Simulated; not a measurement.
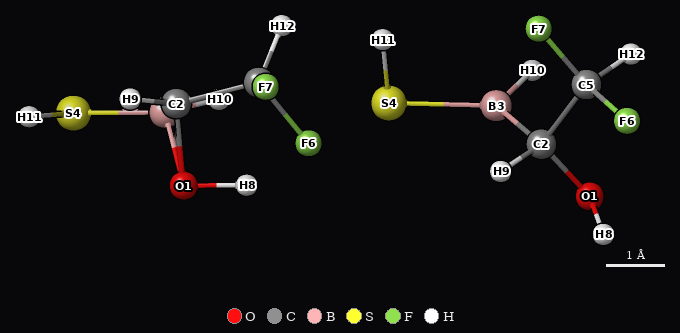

Two geometries of C2H5BF2OS, drawn at one scale. One is the start of a relaxation, the other its converged end. A ball-and-stick model, seen from a free direction.

Computed with UKS PBE-D4/STO-3G. Settings: collinear spin; force threshold 0.02 eV/Å; at most 40 steps.

Which geometry has the lower energy?

The left one is the relaxed one. The run prepares the start of a later molecular dynamics calculation, from a guessed geometry. F7 moves most after the best rigid fit: 1.82 Å. By element the largest moves are F 1.82 Å, H 1.45 Å, O 1.23 Å, C 0.91 Å, S 0.90 Å, B 0.19 Å. Near-neighbour distances that change, for instance: O1–B3 2.351 → 1.666 Å, O1–C2 1.361 → 1.532 Å, C5–F6 1.400 → 1.484 Å, B3–S4 1.870 → 1.803 Å. Among the angles between lasting bonds that change: O1–C2–B3 106.0° → 64.6°, B3–C2–H9 108.5° → 126.7°, C2–O1–H8 104.4° → 93.3°. Among other motions, torsion angles change about O1–C2 by about 95°, B3–S4 by about 90°. Over 28 geometry steps the energy falls by 73.4 kcal/mol. The largest force component goes from 4.7 to 0.012 eV/Å.

Limits of the set-up: STO-3G is a minimal basis, so the numbers are rough.

The PBE-D4/STO-3G relaxation behind this (12 atoms in its input) took 61 s of wall time on one thread of AMD EPYC 9R45 (Zen 5), with a peak memory of 0.22 GiB. Command: `dft run input.yaml --threads 1 --pin off --max-ram 2048MiB --backend cpu --events-out ev --progress --plain --runs-dir out`. The host was shared, so the time is rough. The program was a development build.
